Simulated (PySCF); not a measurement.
**Excited-state calculation of N₂**

N₂ (nitrogen molecule), computed with TDDFT PBE0/def2-SVPD, vertical, gas phase, core orbitals frozen in the response (PySCF 2.14.0).

The geometry comes from this level: PBE0-D3(BJ)/ma-def2-SVP.

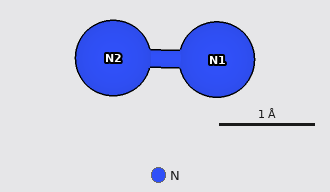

Figure 1. The structure as given in the input (ball-and-stick view, seen on its broad side; atoms are numbered from 1 in the order of the input). Bond lengths as drawn: N–N 1.10 Å.

The input:
```
{"job": {"kind": "uv", "xc": "PBE0", "basis": "def2-SVPD", "nstates": 6, "ntriplets": 0}, "charge": 0, "multiplicity": 1}
N     -0.541201     0.048534    -0.070184
N      0.546714    -0.045996     0.041887
```

The first line tells a small driver script what to run in PySCF; the rest is the geometry in Å.

Run on 1 CPU thread, shared host.

Run as:
```bash
OMP_NUM_THREADS=1 python <driver script> task.json out
```

What the program printed:
```
coarse grid: 2128 points
cycle   1  E = -109.3096461091  dE =  1.243e-01  |g| = 9.341e-02  |ddm| = 1.782e+00
cycle   2  E = -109.3112115992  dE = -1.565e-03  |g| = 4.990e-02  |ddm| = 1.626e-01
cycle   3  E = -109.3117952613  dE = -5.837e-04  |g| = 3.205e-03  |ddm| = 4.737e-02
cycle   4  E = -109.3117980366  dE = -2.775e-06  |g| = 5.169e-04  |ddm| = 6.550e-03
final grid: 21984 points
cycle   5  E = -109.3195424111  dE = -2.530e-06  |g| = 1.894e-03  |ddm| = 7.354e-03
cycle   6  E = -109.3195429954  dE = -5.844e-07  |g| = 1.153e-03  |ddm| = 3.210e-03
cycle   7  E = -109.3195433263  dE = -3.309e-07  |g| = 1.694e-05  |ddm| = 1.129e-03
cycle   8  E = -109.3195433263  dE = -4.863e-11  |g| = 1.360e-06  |ddm| = 2.781e-05
```

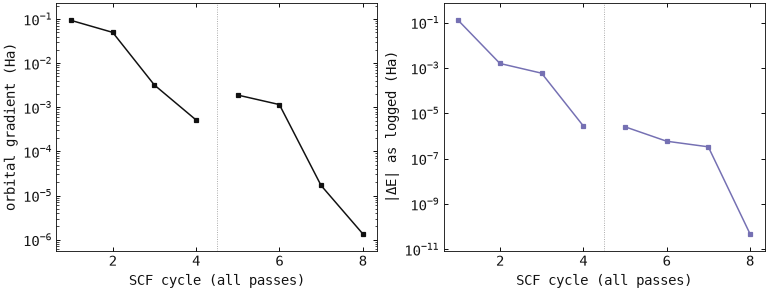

Figure 2. Convergence of the self-consistent field: orbital gradient and size of the energy change against the SCF cycle. The dotted line marks the change from a coarse to the final integration grid. The first 4 cycles use a coarse grid, the final grid takes over at cycle 5, and the field converges after 8 cycles in all.

```
converged SCF energy = -109.3195433263

Static polarisability (au): isotropic 10.979, principal 9.219 9.219 14.501

Singlet excitations
state   eV       nm        f      main configurations
  1   9.3872    132.1   0.00000   H->L 0.99
  2   9.3872    132.1   0.00000   H->L+1 0.99
  3   9.4182    131.6   0.00000   H-1->L 0.50, H-2->L+1 0.50
  4   9.9773    124.3   0.00000   H-2->L+1 0.48, H-1->L 0.48
  5   9.9773    124.3   0.00000   H-1->L+1 0.48, H-2->L 0.48
  6  13.7079     90.4   0.13586   H-3->L 0.54, H-3->L+1 0.43
```

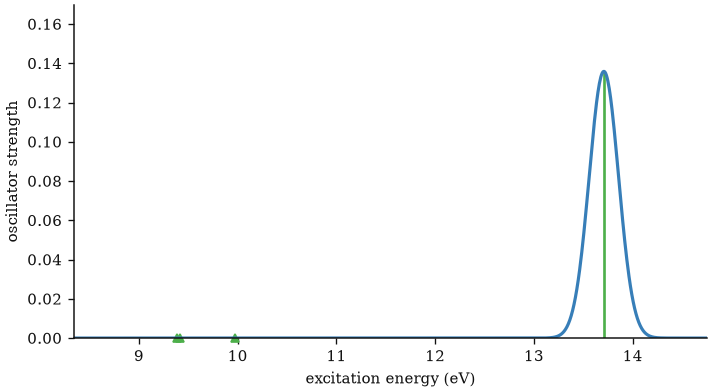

Figure 3. Computed excitations as sticks (degenerate states added up, dark ones marked on the axis), with a Gaussian envelope of 0.35 eV full width at half maximum, scaled to the tallest. Of the 6 states the lowest lies at 9.39 eV (f = 0.000); the strongest line is at 13.71 eV, or 90 nm (f = 0.136).

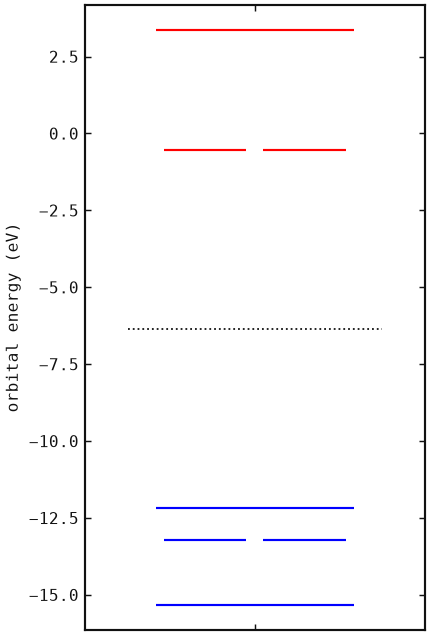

Figure 4. Orbital energies near the frontier; the dotted line parts filled from empty levels, and levels within 0.02 eV of each other stand side by side. Highest filled −12.19 eV, lowest empty −0.53 eV, 11.66 eV apart.

Key numbers:

| quantity | value |
| --- | --- |
| outcome | converged |
| total energy | −109.319543 hartree |
| HOMO | −12.19 eV |
| LUMO | −0.53 eV |
| dipole moment | 0.00 D |
| mean polarisability | 10.98 a.u. |
| lowest excitation | 9.39 eV |
| peak memory | 0.41 GiB |

Cost: the TDDFT PBE0/def2-SVPD run behind this (2 atoms in its input) took 0.39 s (wall time) on one thread of Intel Xeon Platinum 8488C. The machine was shared, so the time is rough.
